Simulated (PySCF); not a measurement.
# C6H8O: NMR shifts, electronic excitations and K edges in gas and solvents

Aim: compute the NMR shifts, electronic excitations and K edges of C6H8O (`C#C/C=C/COC`), and see what a dielectric continuum does where one was used.

Programs: PySCF 2.14.0, with density-fitted response routines of our own. Each step states its level of theory. These are calculated values for one molecule, in the gas phase or a continuum, unless marked as measured. Atoms count from 0, in the outputs and in this text.

**1. Starting geometry**

15 atoms, charge 0, multiplicity 1; geometry from: GFN2-xTB.

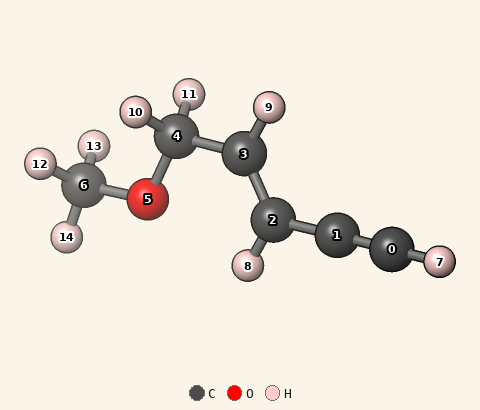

As it starts; carbon dark grey, oxygen red, hydrogen pink, atoms numbered.

**2. Optimising the geometry at PBE0-D3(BJ)/def2-SVP**

What the job is given:

```
{"job": {"xc": "PBE0", "basis": "def2-SVP", "d3": "d3bj", "grid": 1, "kind": "geom"}, "charge": 0, "multiplicity": 1}
C      4.028550    -0.459608     0.530837
C      2.830399    -0.410765     0.459115
C      1.424266    -0.376878     0.384597
C      0.744567     0.649716    -0.118941
C     -0.746142     0.704298    -0.205616
O     -1.328968    -0.466875     0.311406
C     -2.728652    -0.454283     0.249194
H      5.075055    -0.500579     0.590451
H      0.898381    -1.243273     0.761329
H      1.254470     1.523915    -0.500624
H     -1.111077     1.588671     0.349046
H     -1.045693     0.844365    -1.260729
H     -3.148692     0.377251     0.830196
H     -3.083232    -0.370289    -0.786503
H     -3.067646    -1.397676     0.672088
```

Command:

```console
OMP_NUM_THREADS=1 python probes_run.py task.json out
```

The driver reads the jobs from task.json and runs them one after another.

Output:

```text
step   0  E = -307.98008840  max force = 0.020830
step   1  E = -307.98215569  max force = 0.003571
step   2  E = -307.98219058  max force = 0.001149
step   3  E = -307.98219322  max force = 0.001680
step   4  E = -307.98220925  max force = 0.000590
step   5  E = -307.98220991  max force = 0.000450
step   6  E = -307.98221276  max force = 0.000076
optimisation converged
```

It took 47 s on 1 thread of Intel Xeon Platinum 8488C, shared host; peak memory 0.58 GiB.

Step by step:

```
step  energy from step 0 (eV)  largest force component (eV/Å)
   0                   0.0000                          1.0711
   1                  -0.0563                          0.1836
   2                  -0.0572                          0.0591
   3                  -0.0573                          0.0864
   4                  -0.0577                          0.0303
   5                  -0.0577                          0.0231
   6                  -0.0578                          0.0039
```

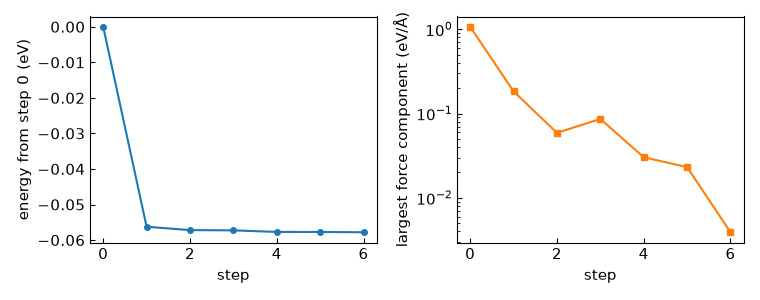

Energy and largest force along the relaxation.

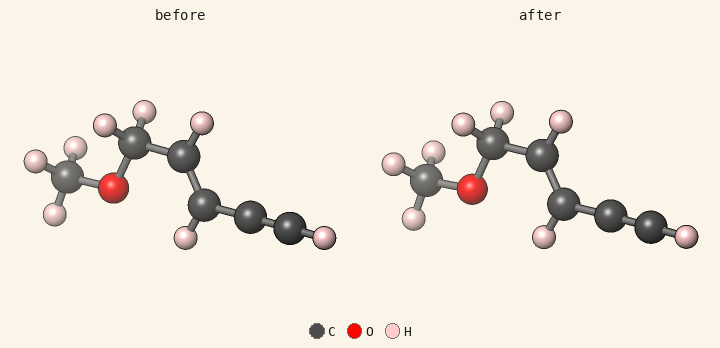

The geometry before (left) and after (right).

Distances of close pairs at the start and the end, largest changes first:

```
  bond  before (Å)  after (Å)  change (Å)
 C0–H7       1.049      1.074      +0.025
 C4–O5       1.407      1.389      -0.017
 C2–H8       1.081      1.095      +0.014
 C3–H9       1.082      1.095      +0.013
 C0–C1       1.201      1.215      +0.013
 C1–C2       1.409      1.421      +0.013
 C2–C3       1.330      1.342      +0.012
C6–H14       1.088      1.099      +0.011
```

The end geometry stands in the next job.

```
                         at the end point                 value
  point group (found at 0.08 Å tolerance)                    Cs
rotational constants (GHz, main isotopes)  12.230, 1.023, 0.956
                        dipole moment (D)                  2.21
```

**3. Nuclear shieldings: PBE0/pcSseg-1 in acetonitrile**

What the job is given:

```
{"job": {"kind": "nmr", "xc": "PBE0", "basis": "pcSseg-1", "solvent": "acetonitrile", "pop": true}, "charge": 0, "multiplicity": 1}
C      3.927904    -0.466248     0.552757
C      2.716211    -0.409484     0.492773
C      1.296381    -0.374921     0.437944
C      0.588983     0.648419    -0.065428
C     -0.898481     0.675521    -0.120609
O     -1.440933    -0.477883     0.432187
C     -2.832447    -0.517966     0.392786
H      4.999789    -0.511215     0.602649
H      0.751061    -1.238989     0.832342
H      1.102810     1.527576    -0.467661
H     -1.266252     1.584327     0.407563
H     -1.219681     0.800691    -1.179738
H     -3.288157     0.315767     0.963160
H     -3.219610    -0.471957    -0.644600
H     -3.155620    -1.466300     0.843493
```

Level: GIAO PBE0/pcSseg-1 NMR shielding, non-relativistic, IEF-PCM acetonitrile.

Output:

```text
coarse grid: 12568 points
cycle   1  E = -308.0554993884  dE =  8.724e-01  |g| = 5.514e-01  |ddm| = 3.563e+00
cycle   2  E = -308.0266054775  dE =  2.889e-02  |g| = 7.022e-01  |ddm| = 1.138e+00
cycle   3  E = -308.1159047433  dE = -8.930e-02  |g| = 9.046e-02  |ddm| = 6.535e-01
cycle   4  E = -308.1173911694  dE = -1.486e-03  |g| = 2.132e-02  |ddm| = 7.718e-02
cycle   5  E = -308.1174953148  dE = -1.041e-04  |g| = 6.969e-03  |ddm| = 2.171e-02
cycle   6  E = -308.1175046830  dE = -9.368e-06  |g| = 3.029e-03  |ddm| = 6.893e-03
final grid: 121432 points
cycle   7  E = -308.1708592544  dE = -2.289e-05  |g| = 1.031e-02  |ddm| = 5.023e-02
cycle   8  E = -308.1708346825  dE =  2.457e-05  |g| = 1.482e-02  |ddm| = 1.623e-02
cycle   9  E = -308.1708822238  dE = -4.754e-05  |g| = 1.716e-03  |ddm| = 1.035e-02
cycle  10  E = -308.1708829258  dE = -7.019e-07  |g| = 3.422e-04  |ddm| = 1.402e-03
cycle  11  E = -308.1708829493  dE = -2.357e-08  |g| = 1.418e-04  |ddm| = 3.174e-04
cycle  12  E = -308.1708829540  dE = -4.657e-09  |g| = 3.530e-05  |ddm| = 1.127e-04
cycle  13  E = -308.1708829543  dE = -2.719e-10  |g| = 8.752e-06  |ddm| = 2.884e-05
converged SCF energy = -308.1708829543

GIAO shielding tensors (ppm)
atom      isotropic    diamagn.    paramagn.     s11        s22        s33       span
  0 C       96.981     256.982    -160.000     34.485     49.013    207.447    172.962
  1 C       98.753     251.802    -153.049     -2.249     -1.005    299.513    301.762
  2 C       74.136     257.151    -183.015    -31.621     86.150    167.878    199.499
  3 C       27.052     255.961    -228.910   -101.973     38.599    144.529    246.502
  4 C      111.021     246.102    -135.081     88.745     94.093    150.225     61.480
  5 O      325.158     400.364     -75.206    312.769    316.716    345.988     33.219
  6 C      125.828     240.894    -115.066     95.544     98.208    183.731     88.188
  7 H       27.777      31.994      -4.217     23.716     23.964     35.650     11.934
  8 H       25.389      30.774      -5.385     21.095     24.399     30.675      9.580
  9 H       24.510      30.636      -6.125     22.209     23.510     27.813      5.604
 10 H       27.145      29.567      -2.422     23.615     26.047     31.774      8.159
 11 H       27.163      30.045      -2.882     23.679     26.085     31.724      8.045
 12 H       27.883      26.746       1.137     24.302     25.346     34.001      9.699
 13 H       27.897      27.142       0.755     24.324     25.381     33.987      9.663
 14 H       27.448      27.074       0.374     23.421     25.225     33.699     10.278
```

It took 21 s on 1 thread of Intel Xeon Platinum 8488C, shared host; peak memory 0.82 GiB.

The references, computed at this level on geometries of the same kind, shield at (ppm): ¹H TMS 31.24, ¹³C TMS 185.5, ¹⁷O H2O 343.0. Their shielding less the atom's gives the shift. The references are single molecules in the same continuum, so shifts against H2O, NH3, PH3, H3PO4 or CFCl3 are not on the usual liquid scales and can be off by tens of ppm. Atoms listed in one row are averaged.

```
        atoms                                 environment  σ (ppm)  δ (ppm)
           C3                                   alkene CH     27.1    158.4
           C2                                   alkene CH     74.1    111.3
           C0                      terminal alkyne carbon     97.0     88.5
           C1                               alkyne carbon     98.8     86.7
           C4                 allylic sp3 CH2 bonded to O    111.0     74.4
           C6                   methyl carbon bonded to O    125.8     59.6
           H9                    hydrogen on an alkene CH    24.51     6.73
           H8                    hydrogen on an alkene CH    25.39     5.85
     H10, H11  hydrogen on an allylic sp3 CH2 bonded to O    27.15     4.09
H12, H13, H14     hydrogen on a methyl carbon bonded to O    27.74     3.50
           H7        hydrogen on a terminal alkyne carbon    27.78     3.46
           O5                                ether oxygen    325.2     17.8
```

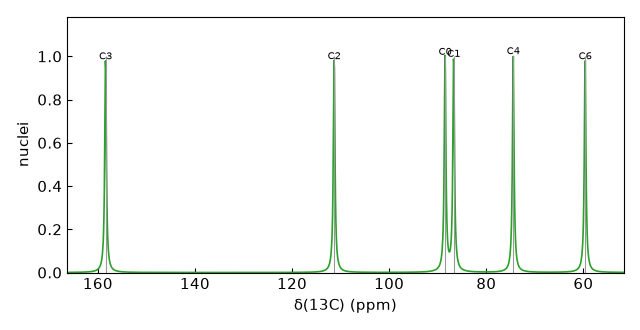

¹³C lines at the computed shifts, without couplings. Lines are broadened to a width of 0.40 ppm (Lorentzian).

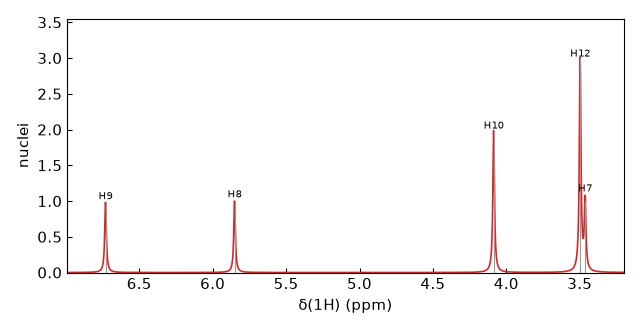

¹H lines at the computed shifts, without couplings. Lines are broadened to a width of 0.01 ppm (Lorentzian).

Charges from the same density, by scheme (e):

```
atoms  Mulliken    IAO  Hirshfeld  ESP fit
   C0     -0.39  -0.27      -0.13    -0.54
   C1      0.28  -0.04      -0.07     0.11
   C2     -0.20  -0.20      -0.07    -0.21
   C3     -0.22  -0.11      -0.02    -0.20
   C4      0.13  -0.05       0.01     0.15
   O5     -0.54  -0.40      -0.14    -0.28
   C6     -0.04  -0.20      -0.04    -0.27
```

IAO charges:

C0 -0.27; C1 -0.04; C2 -0.20; C3 -0.11; C4 -0.05; O5 -0.40; C6 -0.20; H7 0.22; H8 0.18; H9 0.17; H10 0.14; H11 0.14; H12 0.13; H13 0.13; H14 0.16

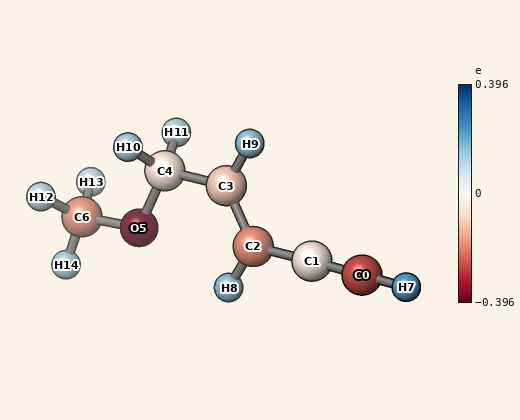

IAO charges, as colours on the atoms.

Mayer bond orders: C0–C1 2.37, C1–C2 1.11, C2–C3 1.79, C3–C4 1.08, C4–O5 0.94, O5–C6 0.92.

**4. NMR shieldings: PBE0/pcSseg-1 in methanol**

Same as in step 3 but for these lines:

```diff
@@ -1,2 +1,2 @@
-{"job": {"kind": "nmr", "xc": "PBE0", "basis": "pcSseg-1", "solvent": "acetonitrile", "pop": true}, "charge": 0, "multiplicity": 1}
+{"job": {"kind": "nmr", "xc": "PBE0", "basis": "pcSseg-1", "solvent": "methanol", "pop": false}, "charge": 0, "multiplicity": 1}
 C      3.927904    -0.466248     0.552757
```

With the program's defaults for keys left out, this is: GIAO PBE0/pcSseg-1 NMR shielding, non-relativistic, IEF-PCM methanol.

Output:

```text
coarse grid: 12568 points
cycle   1  E = -308.0554316747  dE =  8.724e-01  |g| = 5.515e-01  |ddm| = 3.563e+00
cycle   2  E = -308.0264863107  dE =  2.895e-02  |g| = 7.024e-01  |ddm| = 1.139e+00
cycle   3  E = -308.1158613169  dE = -8.938e-02  |g| = 9.050e-02  |ddm| = 6.539e-01
cycle   4  E = -308.1173489754  dE = -1.488e-03  |g| = 2.134e-02  |ddm| = 7.722e-02
cycle   5  E = -308.1174532469  dE = -1.043e-04  |g| = 6.980e-03  |ddm| = 2.174e-02
cycle   6  E = -308.1174626605  dE = -9.414e-06  |g| = 3.027e-03  |ddm| = 6.902e-03
final grid: 121432 points
cycle   7  E = -308.1708175584  dE = -2.293e-05  |g| = 1.030e-02  |ddm| = 5.022e-02
cycle   8  E = -308.1707931520  dE =  2.441e-05  |g| = 1.479e-02  |ddm| = 1.620e-02
cycle   9  E = -308.1708404941  dE = -4.734e-05  |g| = 1.699e-03  |ddm| = 1.032e-02
cycle  10  E = -308.1708411836  dE = -6.895e-07  |g| = 3.360e-04  |ddm| = 1.392e-03
cycle  11  E = -308.1708412060  dE = -2.244e-08  |g| = 1.436e-04  |ddm| = 3.143e-04
cycle  12  E = -308.1708412108  dE = -4.781e-09  |g| = 3.543e-05  |ddm| = 1.136e-04
cycle  13  E = -308.1708412111  dE = -2.743e-10  |g| = 8.779e-06  |ddm| = 2.893e-05
converged SCF energy = -308.1708412111

GIAO shielding tensors (ppm)
atom      isotropic    diamagn.    paramagn.     s11        s22        s33       span
  0 C       96.983     256.988    -160.005     34.499     49.017    207.431    172.932
  1 C       98.754     251.797    -153.043     -2.248     -1.007    299.516    301.764
  2 C       74.110     257.146    -183.036    -31.659     86.111    167.878    199.537
  3 C       27.086     255.962    -228.876   -101.925     38.663    144.518    246.443
  4 C      111.021     246.103    -135.082     88.745     94.085    150.232     61.487
  5 O      325.131     400.360     -75.228    312.752    316.684    345.957     33.204
  6 C      125.825     240.893    -115.068     95.543     98.207    183.726     88.183
  7 H       27.779      31.996      -4.217     23.719     23.967     35.650     11.931
  8 H       25.388      30.773      -5.384     21.094     24.397     30.674      9.580
  9 H       24.513      30.637      -6.124     22.212     23.512     27.815      5.602
 10 H       27.147      29.569      -2.422     23.617     26.049     31.774      8.157
 11 H       27.164      30.047      -2.883     23.681     26.087     31.725      8.044
 12 H       27.884      26.747       1.137     24.303     25.348     34.001      9.698
 13 H       27.898      27.144       0.754     24.325     25.382     33.987      9.662
 14 H       27.448      27.075       0.374     23.421     25.225     33.699     10.277
```

Wall time 16 s (1 thread of Intel Xeon Platinum 8488C, shared host); peak memory 0.93 GiB.

In short: δ C3 158.4, C2 111.4, C0 88.5, C1 86.7, H9 6.73, H8 5.85 ppm.

**5. TDDFT and polarisability: PBE0/def2-SVPD**

Same as in step 4 but for these lines:

```diff
@@ -1,2 +1,2 @@
-{"job": {"kind": "nmr", "xc": "PBE0", "basis": "pcSseg-1", "solvent": "methanol", "pop": false}, "charge": 0, "multiplicity": 1}
+{"job": {"kind": "uv", "xc": "PBE0", "basis": "def2-SVPD", "dynamic": true, "nstates": 6, "ntriplets": 0}, "charge": 0, "multiplicity": 1}
 C      3.927904    -0.466248     0.552757
```

Method: TDDFT PBE0/def2-SVPD, vertical, gas phase, core orbitals frozen in the response.

Output:

```text
coarse grid: 12568 points
cycle   1  E = -307.8720835033  dE =  8.234e-01  |g| = 5.400e-01  |ddm| = 1.151e+01
cycle   2  E = -307.8202476622  dE =  5.184e-02  |g| = 7.583e-01  |ddm| = 2.481e+00
cycle   3  E = -307.9348799220  dE = -1.146e-01  |g| = 1.021e-01  |ddm| = 1.096e+00
cycle   4  E = -307.9368224595  dE = -1.943e-03  |g| = 3.417e-02  |ddm| = 2.353e-01
cycle   5  E = -307.9370048553  dE = -1.824e-04  |g| = 2.103e-02  |ddm| = 1.115e-01
cycle   6  E = -307.9371144356  dE = -1.096e-04  |g| = 4.284e-03  |ddm| = 3.649e-02
cycle   7  E = -307.9371180743  dE = -3.639e-06  |g| = 1.938e-03  |ddm| = 8.244e-03
final grid: 121432 points
cycle   8  E = -307.9894521504  dE = -2.642e-05  |g| = 9.461e-03  |ddm| = 1.660e-01
cycle   9  E = -307.9894241255  dE =  2.802e-05  |g| = 1.443e-02  |ddm| = 3.722e-02
cycle  10  E = -307.9894713504  dE = -4.722e-05  |g| = 2.709e-03  |ddm| = 1.991e-02
cycle  11  E = -307.9894732247  dE = -1.874e-06  |g| = 5.257e-04  |ddm| = 5.160e-03
cycle  12  E = -307.9894732888  dE = -6.414e-08  |g| = 1.302e-04  |ddm| = 9.562e-04
cycle  13  E = -307.9894732924  dE = -3.568e-09  |g| = 5.624e-05  |ddm| = 3.317e-04
cycle  14  E = -307.9894732931  dE = -7.204e-10  |g| = 1.249e-05  |ddm| = 1.120e-04
converged SCF energy = -307.9894732931

Static polarisability (au): isotropic 82.934, principal 55.058 67.379 126.364

Singlet excitations
state   eV       nm        f      main configurations
  1   5.3366    232.3   0.00012   H-1->L 0.97
  2   5.5145    224.8   0.39994   H->L 0.87
  3   6.1164    202.7   0.00069   H-2->L 0.96
  4   6.1496    201.6   0.00007   H->L+2 0.74, H->L+3 0.11
  5   6.4738    191.5   0.00310   H->L+1 0.86, H->L+3 0.10
  6   7.0251    176.5   0.00000   H->L+3 0.51, H->L+2 0.17, H->L+4 0.12
```

Wall time 36 s (1 thread of Intel Xeon Platinum 8488C, shared host); peak memory 0.86 GiB.

The orbitals next to the gap, with their largest atomic shares:

```
orbital     eV                      atoms
 HOMO−3  -9.39  C1 30 %, C2 27 %, C0 19 %
 HOMO−2  -7.88   O5 57 %, C6 11 %, C4 8 %
 HOMO−1  -7.80   C0 42 %, C1 40 %, C2 7 %
   HOMO  -6.77  C0 25 %, C3 22 %, C1 19 %
   LUMO  -0.73  C3 28 %, C2 21 %, C0 17 %
 LUMO+1   0.66  C6 24 %, C4 17 %, H10 9 %
 LUMO+2   1.11   C0 30 %, C1 24 %, C2 9 %
```

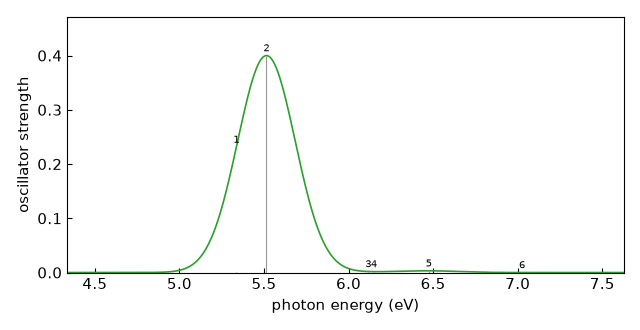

Absorption spectrum from the 6 singlet states computed; above the last one it falls off for lack of states. Lines are broadened to a width of 0.40 eV (Gaussian).

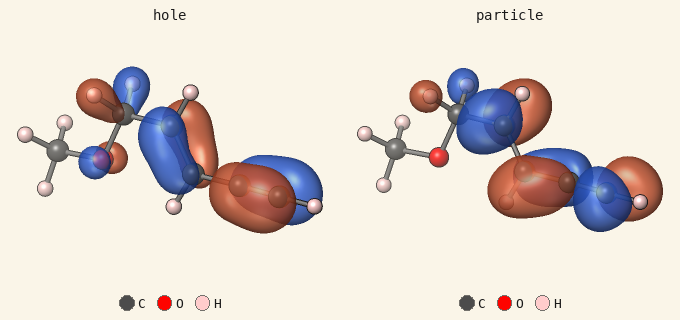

Leading natural transition orbitals of singlet state 2: the electron leaves the hole (left) for the particle orbital (right).

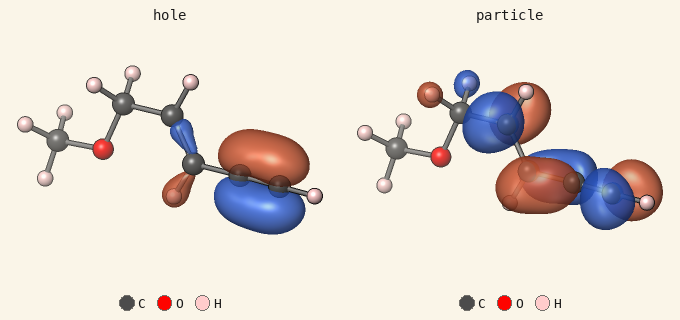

Leading natural transition orbitals of singlet state 1: the electron leaves the hole (left) for the particle orbital (right).

Further results of this job:

```
           property  computed
  dipole moment (D)      2.17
polarisability (Å³)     12.29
 HOMO–LUMO gap (eV)      6.04
      −ε(HOMO) (eV)      6.77
C6 with itself (au)      2522
```

Orbitals, density, ELF and potential are computed afterwards from the orbital file.

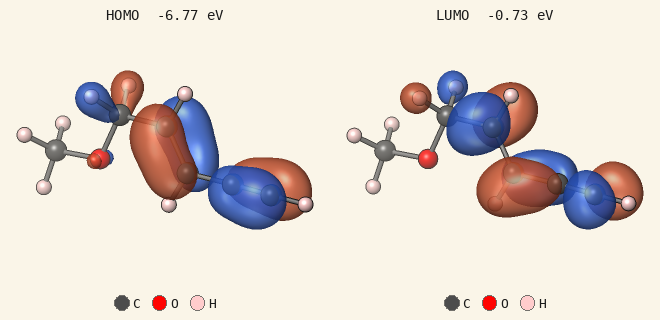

Frontier orbitals at PBE0/def2-SVPD; each surface holds 70 % of the orbital's density, blue and red mark the sign.

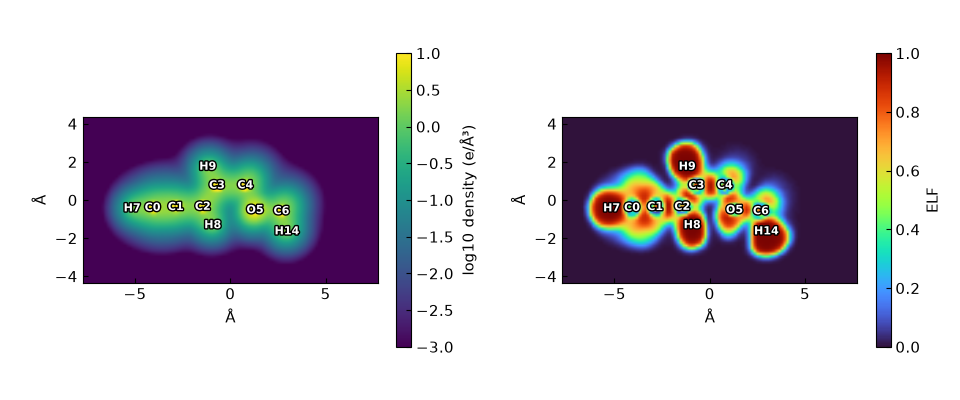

Density (left) and ELF (right) in a plane through or near 11 of the atoms.

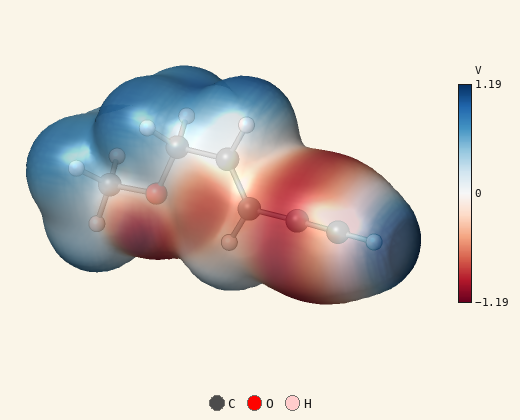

The potential that a unit positive charge feels on the 0.002 e/bohr³ surface, from -0.99 V near O5 to 1.19 V near H7.

**6. TDDFT and polarisability: PBE0/def2-SVPD in acetonitrile**

Same as in step 5 but for these lines:

```diff
@@ -1,2 +1,2 @@
-{"job": {"kind": "uv", "xc": "PBE0", "basis": "def2-SVPD", "dynamic": true, "nstates": 6, "ntriplets": 0}, "charge": 0, "multiplicity": 1}
+{"job": {"kind": "uv", "xc": "PBE0", "basis": "def2-SVPD", "solvent": "acetonitrile", "nstates": 6, "ntriplets": 0}, "charge": 0, "multiplicity": 1}
 C      3.927904    -0.466248     0.552757
```

Method: TDDFT PBE0/def2-SVPD, vertical, IEF-PCM acetonitrile (non-equilibrium linear response), core orbitals frozen in the response.

Output:

```text
coarse grid: 12568 points
cycle   1  E = -307.8874777623  dE =  8.085e-01  |g| = 5.177e-01  |ddm| = 1.153e+01
cycle   2  E = -307.8536839627  dE =  3.379e-02  |g| = 6.847e-01  |ddm| = 2.334e+00
cycle   3  E = -307.9439085729  dE = -9.022e-02  |g| = 8.956e-02  |ddm| = 9.975e-01
cycle   4  E = -307.9454552700  dE = -1.547e-03  |g| = 2.106e-02  |ddm| = 2.207e-01
cycle   5  E = -307.9455687679  dE = -1.135e-04  |g| = 5.464e-03  |ddm| = 8.582e-02
cycle   6  E = -307.9455740497  dE = -5.282e-06  |g| = 2.664e-03  |ddm| = 1.184e-02
final grid: 121432 points
cycle   7  E = -307.9978402075  dE = -2.747e-05  |g| = 9.340e-03  |ddm| = 1.698e-01
cycle   8  E = -307.9978221845  dE =  1.802e-05  |g| = 1.312e-02  |ddm| = 3.539e-02
cycle   9  E = -307.9978597528  dE = -3.757e-05  |g| = 1.377e-03  |ddm| = 1.718e-02
cycle  10  E = -307.9978602390  dE = -4.862e-07  |g| = 1.341e-04  |ddm| = 3.133e-03
cycle  11  E = -307.9978602408  dE = -1.761e-09  |g| = 1.074e-04  |ddm| = 5.307e-04
cycle  12  E = -307.9978602433  dE = -2.468e-09  |g| = 3.193e-05  |ddm| = 2.271e-04
cycle  13  E = -307.9978602435  dE = -2.403e-10  |g| = 9.272e-06  |ddm| = 6.882e-05
converged SCF energy = -307.9978602435

Static polarisability (au): isotropic 109.674, principal 75.653 91.434 161.934

Singlet excitations
state   eV       nm        f      main configurations
  1   5.4316    228.3   0.48838   H->L 0.88
  2   5.4948    225.6   0.00178   H-2->L 0.96
  3   5.9228    209.3   0.01490   H-1->L 0.94
  4   6.1269    202.4   0.00010   H->L+2 0.57, H->L+1 0.32
  5   6.6597    186.2   0.00503   H->L+1 0.61, H->L+2 0.23, H->L+3 0.13
  6   7.1667    173.0   0.00068   H->L+3 0.54, H-1->L+1 0.23
```

Run time: 24 s. Hardware: 1 thread of Intel Xeon Platinum 8488C, shared host; peak memory 0.99 GiB.

Key values: HOMO -6.93 eV, LUMO -0.84 eV; lowest singlet 5.43 eV.

(Part 1 of 2 ends here.)
